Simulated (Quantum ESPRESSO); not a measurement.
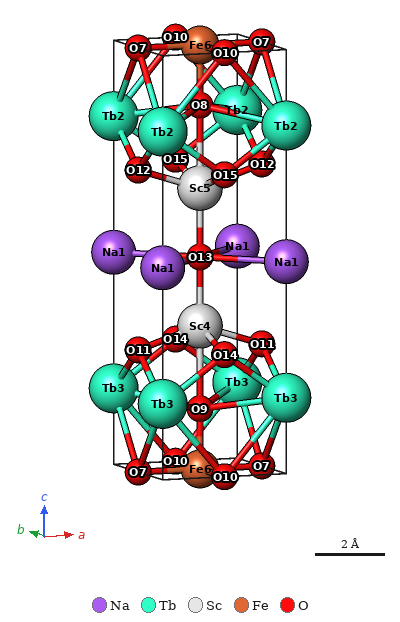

*The input geometry (ball-and-stick view of the cell of the calculation, seen slightly off an axis; atoms are numbered from 1 in the order of the input). An atom can appear more than once, as a periodic image.*

# Relaxation of cell and atoms of NaTb2Sc2FeO9 (part 1 of 3)

System: NaTb2Sc2FeO9 (P4/mmm, 15 atoms in the cell).
Method: Kohn-Sham DFT of a periodic cell, PBEsol, SSSP 1.3 efficiency PBE, spin-polarised (Quantum ESPRESSO 7.5).

The structure was built on a prototype by a generator; it need not be a known phase.

## Log
```
This program is part of the open-source Quantum ESPRESSO suite
     for quantum simulation of materials; please cite
         "P. Giannozzi et al., J. Phys.:Condens. Matter 21 395502 (2009);
         "P. Giannozzi et al., J. Phys.:Condens. Matter 29 465901 (2017);
         "P. Giannozzi et al., J. Chem. Phys. 152 154105 (2020);
          URL
     in publications or presentations arising from this work. More details at

     file Tb.paw.z_19.atompaw.wentzcovitch.v1.2.upf: wavefunction(s)  6S 0P 5D 0D 4F 0F renormalized
     file Fe.pbe-spn-kjpaw_psl.0.2.1.UPF: wavefunction(s)  3D renormalized
     file O.pbe-n-kjpaw_psl.0.1.UPF: wavefunction(s)  2P renormalized

     IMPORTANT: XC functional enforced from input :
     Exchange-correlation= PBESOL
                           (   1   4  10   8   0   0   0)
     Any further DFT definition will be discarded
     Please, verify this is what you really want

     Message from routine setup:
     using ibrav=0 with symmetry is DISCOURAGED, use correct ibrav instead

     K-points division:     npool     =       2
     Subspace diagonalization in iterative solution of the eigenvalue problem:
     a serial algorithm will be used

     --------------------
     sticks:   dense  smooth     PW     G-vecs:    dense   smooth      PW
     Min         828     271     74               115194    21629    3233
     Max         829     272     76               115201    21644    3238
     Sum        3313    1085    301               460793    86531   12947

     Using Slab Decomposition

     bravais-lattice index     =            0
     lattice parameter (alat)  =       7.2949  a.u.
     unit-cell volume          =    1247.5706 (a.u.)^3
     number of atoms/cell      =           15
     number of atomic types    =            5
     number of electrons       =       139.00
     number of Kohn-Sham states=           91
     kinetic-energy cutoff     =      64.0000  Ry
     charge density cutoff     =     782.0000  Ry
     scf convergence threshold =      3.0E-09
     mixing beta               =       0.3000
     number of iterations used =            8  plain     mixing
     energy convergence thresh.=      1.0E-05
     force convergence thresh. =      4.0E-04
     press convergence thresh. =      3.0E-01
     Exchange-correlation= PBESOL
                           (   1   4  10   8   0   0   0)
     nstep                     =           40

     celldm(1)=   7.294853  celldm(2)=   0.000000  celldm(3)=   0.000000
     celldm(4)=   0.000000  celldm(5)=   0.000000  celldm(6)=   0.000000

     crystal axes: (cart. coord. in units of alat)
               a(1) = (   1.000000   0.000000   0.000000 )
               a(2) = (   0.000000   1.000000   0.000000 )
               a(3) = (   0.000000   0.000000   3.213775 )

     reciprocal axes: (cart. coord. in units 2 pi/alat)
               b(1) = (  1.000000  0.000000  0.000000 )
               b(2) = (  0.000000  1.000000  0.000000 )
               b(3) = (  0.000000  0.000000  0.311161 )

     PseudoPot. # 1 for Na read from file:
     na_pbe_v1.5.uspp.F.UPF
     Pseudo is Ultrasoft, Zval =  9.0
     Generated by new atomic code, or converted to UPF format
     Using radial grid of  819 points,  5 beta functions with:
                l(1) =   0
                l(2) =   0
                l(3) =   1
                l(4) =   1
                l(5) =   2
     Q(r) pseudized with  8 coefficients,  rinner =    1.250   1.250   1.250
                                                       1.250   1.250

     PseudoPot. # 2 for Tb read from file:
     Tb.paw.z_19.atompaw.wentzcovitch.v1.2.upf
     Pseudo is Projector augmented-wave + core cor, Zval = 19.0
     Generated using ATOMPAW code
     Shape of augmentation charge: BESSEL
     Using radial grid of 1111 points,  8 beta functions with:
                l(1) =   0
                l(2) =   0
                l(3) =   1
                l(4) =   1
                l(5) =   2
                l(6) =   2
                l(7) =   3
                l(8) =   3
     Q(r) pseudized with 0 coefficients

     PseudoPot. # 3 for Sc read from file:
     Sc_ONCV_PBE-1.0.oncvpsp.upf
     Pseudo is Norm-conserving, Zval = 11.0
     Generated using ONCVPSP code by D. R. Hamann
     Using radial grid of 1662 points,  6 beta functions with:
                l(1) =   0
                l(2) =   0
                l(3) =   1
                l(4) =   1
                l(5) =   2
                l(6) =   2

     PseudoPot. # 4 for Fe read from file:
     Fe.pbe-spn-kjpaw_psl.0.2.1.UPF
     Pseudo is Projector augmented-wave + core cor, Zval = 16.0
     Generated using "atomic" code by A. Dal Corso  v.5.0.99 svn rev. 10869
     Shape of augmentation charge: PSQ
     Using radial grid of 1191 points,  6 beta functions with:
                l(1) =   0
                l(2) =   0
                l(3) =   1
                l(4) =   1
                l(5) =   2
                l(6) =   2
     Q(r) pseudized with 0 coefficients

     PseudoPot. # 5 for O  read from file:
     O.pbe-n-kjpaw_psl.0.1.UPF
     Pseudo is Projector augmented-wave + core cor, Zval =  6.0
     Generated using "atomic" code by A. Dal Corso  v.5.0.99 svn rev. 10869
     Shape of augmentation charge: BESSEL
     Using radial grid of 1095 points,  4 beta functions with:
                l(1) =   0
                l(2) =   0
                l(3) =   1
                l(4) =   1
     Q(r) pseudized with 0 coefficients

     atomic species   valence    mass     pseudopotential
     Na                9.00    22.98980     Na( 1.00)
     Tb               19.00   158.92540     Tb( 1.00)
     Sc               11.00    44.95590     Sc( 1.00)
     Fe               16.00    55.84500     Fe( 1.00)
     O                 6.00    15.99900     O ( 1.00)

     Starting magnetic structure
     atomic species   magnetization
     Na              0.000
     Tb              0.316
     Sc              0.000
     Fe              0.188
     O               0.000

     16 Sym. Ops., with inversion, found

   Cartesian axes

     site n.     atom                  positions (alat units)
         1        Na     tau(   1) = (   0.0000000   0.0000000   1.6068876  )
         2        Tb     tau(   2) = (   0.0000000   0.0000000   2.6385737  )
         3        Tb     tau(   3) = (   0.0000000   0.0000000   0.5752015  )
         4        Sc     tau(   4) = (   0.5000000   0.5000000   1.0846170  )
         5        Sc     tau(   5) = (   0.5000000   0.5000000   2.1291582  )
         6        Fe     tau(   6) = (   0.5000000   0.5000000   0.0000000  )
         7        O      tau(   7) = (   0.0000000   0.5000000   0.0000000  )
         8        O      tau(   8) = (   0.5000000   0.5000000   2.7563586  )
         9        O      tau(   9) = (   0.5000000   0.5000000   0.4574166  )
        10        O      tau(  10) = (   0.5000000   0.0000000   0.0000000  )
        11        O      tau(  11) = (   0.0000000   0.5000000   0.9252459  )
        12        O      tau(  12) = (   0.0000000   0.5000000   2.2885293  )
        13        O      tau(  13) = (   0.5000000   0.5000000   1.6068876  )
        14        O      tau(  14) = (   0.5000000   0.0000000   0.9252459  )
        15        O      tau(  15) = (   0.5000000   0.0000000   2.2885293  )

     number of k points=    12  Fermi-Dirac smearing, width (Ry)=  0.0037
                       cart. coord. in units 2pi/alat
        k(    1) = (   0.0000000   0.0000000   0.0000000), wk =   0.0200000
        k(    2) = (   0.0000000   0.0000000  -0.1555803), wk =   0.0200000
        k(    3) = (   0.0000000   0.2000000   0.0000000), wk =   0.0800000
        k(    4) = (   0.0000000   0.2000000  -0.1555803), wk =   0.0800000
        k(    5) = (   0.0000000   0.4000000   0.0000000), wk =   0.0800000
        k(    6) = (   0.0000000   0.4000000  -0.1555803), wk =   0.0800000
        k(    7) = (   0.2000000   0.2000000   0.0000000), wk =   0.0800000
        k(    8) = (   0.2000000   0.2000000  -0.1555803), wk =   0.0800000
        k(    9) = (   0.2000000   0.4000000   0.0000000), wk =   0.1600000
        k(   10) = (   0.2000000   0.4000000  -0.1555803), wk =   0.1600000
        k(   11) = (   0.4000000   0.4000000   0.0000000), wk =   0.0800000
        k(   12) = (   0.4000000   0.4000000  -0.1555803), wk =   0.0800000

     Dense  grid:   460793 G-vectors     FFT dimensions: (  72,  72, 216)

     Smooth grid:    86531 G-vectors     FFT dimensions: (  40,  40, 120)

     Check: negative core charge=   -0.000004
     Generating pointlists ...
     new r_m :   0.2917 (alat units)  2.1278 (a.u.) for type    1
     new r_m :   0.2518 (alat units)  1.8366 (a.u.) for type    2
     new r_m :   0.2154 (alat units)  1.5716 (a.u.) for type    3
     new r_m :   0.1887 (alat units)  1.3764 (a.u.) for type    4
     new r_m :   0.1887 (alat units)  1.3764 (a.u.) for type    5

     Initial potential from superposition of free atoms

     starting charge     138.9791, renormalised to     139.0000
     Starting wfcs are  138 randomized atomic wfcs
     Checking if some PAW data can be deallocated...

     Self-consistent Calculation

     iteration #  1     ecut=    64.00 Ry     beta= 0.30
     Davidson diagonalization with overlap
     ethr =  1.00E-02,  avg # of iterations =  2.0

     negative rho (up, down):  0.000E+00 2.467E-05

     total energy              =   -2418.01271947 Ry
     estimated scf accuracy    <       6.40554242 Ry

     total magnetization       =    15.72 Bohr mag/cell
     absolute magnetization    =    15.98 Bohr mag/cell

     iteration #  2     ecut=    64.00 Ry     beta= 0.30
     Davidson diagonalization with overlap
     ethr =  4.61E-03,  avg # of iterations =  2.0

     negative rho (up, down):  0.000E+00 5.763E-06

     total energy              =   -2414.20554897 Ry
     estimated scf accuracy    <      46.16931350 Ry

     total magnetization       =     6.09 Bohr mag/cell
     absolute magnetization    =     6.26 Bohr mag/cell

     iteration #  3     ecut=    64.00 Ry     beta= 0.30
     Davidson diagonalization with overlap
     ethr =  4.61E-03,  avg # of iterations =  3.1

     negative rho (up, down):  0.000E+00 4.402E-06

     total energy              =   -2419.03542816 Ry
     estimated scf accuracy    <      12.60834236 Ry

     total magnetization       =    15.66 Bohr mag/cell
     absolute magnetization    =    16.05 Bohr mag/cell

     iteration #  4     ecut=    64.00 Ry     beta= 0.30
     Davidson diagonalization with overlap
     ethr =  4.61E-03,  avg # of iterations =  1.0

     negative rho (up, down):  0.000E+00 2.952E-05

     total energy              =   -2419.75052526 Ry
     estimated scf accuracy    <       1.88356832 Ry

     total magnetization       =    15.66 Bohr mag/cell
     absolute magnetization    =    15.88 Bohr mag/cell

     iteration #  5     ecut=    64.00 Ry     beta= 0.30
     Davidson diagonalization with overlap
     ethr =  1.36E-03,  avg # of iterations =  1.3

     negative rho (up, down):  0.000E+00 3.050E-05

     total energy              =   -2419.85213107 Ry
     estimated scf accuracy    <       2.75475688 Ry

     total magnetization       =    16.13 Bohr mag/cell
     absolute magnetization    =    16.30 Bohr mag/cell

     iteration #  6     ecut=    64.00 Ry     beta= 0.30
     Davidson diagonalization with overlap
     ethr =  1.36E-03,  avg # of iterations =  1.0

     negative rho (up, down):  0.000E+00 3.921E-05

     total energy              =   -2419.56536671 Ry
     estimated scf accuracy    <       2.38956796 Ry

     total magnetization       =    16.11 Bohr mag/cell
     absolute magnetization    =    16.28 Bohr mag/cell

     iteration #  7     ecut=    64.00 Ry     beta= 0.30
     Davidson diagonalization with overlap
     ethr =  1.36E-03,  avg # of iterations =  1.0

     negative rho (up, down):  0.000E+00 4.038E-05

     total energy              =   -2419.90338144 Ry
     estimated scf accuracy    <      16.51867345 Ry

     total magnetization       =     8.52 Bohr mag/cell
     absolute magnetization    =     8.97 Bohr mag/cell

     iteration #  8     ecut=    64.00 Ry     beta= 0.30
     Davidson diagonalization with overlap
     ethr =  1.36E-03,  avg # of iterations =  1.0

     negative rho (up, down):  0.000E+00 3.997E-05

     total energy              =   -2419.67788317 Ry
     estimated scf accuracy    <       9.44948073 Ry

     total magnetization       =    10.29 Bohr mag/cell
     absolute magnetization    =    10.70 Bohr mag/cell

     iteration #  9     ecut=    64.00 Ry     beta= 0.30
     Davidson diagonalization with overlap
     ethr =  1.36E-03,  avg # of iterations =  1.0

     negative rho (up, down):  0.000E+00 4.981E-05

     total energy              =   -2419.76376687 Ry
     estimated scf accuracy    <       0.35612087 Ry

     total magnetization       =    15.52 Bohr mag/cell
     absolute magnetization    =    15.60 Bohr mag/cell

     iteration # 10     ecut=    64.00 Ry     beta= 0.30
     Davidson diagonalization with overlap
     ethr =  2.56E-04,  avg # of iterations =  2.5

     negative rho (up, down):  0.000E+00 5.205E-05

     total energy              =   -2419.77831619 Ry
     estimated scf accuracy    <       0.05845906 Ry

     total magnetization       =    15.72 Bohr mag/cell
     absolute magnetization    =    15.80 Bohr mag/cell

[... 256 further cycles ...]
     iteration # 24     ecut=    64.00 Ry     beta= 0.30
     Davidson diagonalization with overlap
     ethr =  1.88E-10,  avg # of iterations =  5.2

     negative rho (up, down):  0.000E+00 6.222E-05

     total energy              =   -2419.80443173 Ry
     estimated scf accuracy    <       0.00000006 Ry

     total magnetization       =    15.72 Bohr mag/cell
     absolute magnetization    =    15.85 Bohr mag/cell

     iteration # 25     ecut=    64.00 Ry     beta= 0.30
     Davidson diagonalization with overlap
     ethr =  4.52E-11,  avg # of iterations =  3.6

     negative rho (up, down):  0.000E+00 6.221E-05

     total energy              =   -2419.80443180 Ry
     estimated scf accuracy    <          1.0E-08 Ry

     total magnetization       =    15.72 Bohr mag/cell
     absolute magnetization    =    15.85 Bohr mag/cell

     iteration # 26     ecut=    64.00 Ry     beta= 0.30
     Davidson diagonalization with overlap
     ethr =  7.18E-12,  avg # of iterations =  4.9

     negative rho (up, down):  0.000E+00 6.220E-05

     total energy              =   -2419.80443183 Ry
     estimated scf accuracy    <          8.7E-09 Ry

     total magnetization       =    15.72 Bohr mag/cell
     absolute magnetization    =    15.85 Bohr mag/cell

     iteration # 27     ecut=    64.00 Ry     beta= 0.30
     Davidson diagonalization with overlap
     ethr =  6.23E-12,  avg # of iterations =  1.9

     negative rho (up, down):  0.000E+00 6.219E-05

     total energy              =   -2419.80443185 Ry
     estimated scf accuracy    <          5.6E-09 Ry

     total magnetization       =    15.72 Bohr mag/cell
     absolute magnetization    =    15.85 Bohr mag/cell

     iteration # 28     ecut=    64.00 Ry     beta= 0.30
     Davidson diagonalization with overlap
     ethr =  4.02E-12,  avg # of iterations =  2.0

     negative rho (up, down):  0.000E+00 6.219E-05

     total energy              =   -2419.80443186 Ry
     estimated scf accuracy    <          2.1E-09 Ry

     total magnetization       =    15.72 Bohr mag/cell
     absolute magnetization    =    15.85 Bohr mag/cell

     iteration # 29     ecut=    64.00 Ry     beta= 0.30
     Davidson diagonalization with overlap
     ethr =  1.50E-12,  avg # of iterations =  2.5

     negative rho (up, down):  0.000E+00 6.218E-05

     total energy              =   -2419.80443186 Ry
     estimated scf accuracy    <          2.1E-09 Ry

     total magnetization       =    15.72 Bohr mag/cell
     absolute magnetization    =    15.85 Bohr mag/cell

     iteration # 30     ecut=    64.00 Ry     beta= 0.30
     Davidson diagonalization with overlap
     ethr =  1.50E-12,  avg # of iterations =  2.5

     negative rho (up, down):  0.000E+00 6.219E-05

     total energy              =   -2419.80443186 Ry
     estimated scf accuracy    <          1.6E-09 Ry

     total magnetization       =    15.72 Bohr mag/cell
     absolute magnetization    =    15.85 Bohr mag/cell

     iteration # 31     ecut=    64.00 Ry     beta= 0.30
     Davidson diagonalization with overlap
     ethr =  1.14E-12,  avg # of iterations =  1.2

     negative rho (up, down):  0.000E+00 6.218E-05
```

Timing: the PBEsol cell relaxation behind this (15 atoms in its input) took 35 min of wall time on 8 MPI ranks of Intel Xeon 6975P-C (Granite Rapids). The command was `OMP_NUM_THREADS=1 mpirun -n 8 pw.x -nk 2 -in pw.in > pw.out`. The host was shared with other jobs.
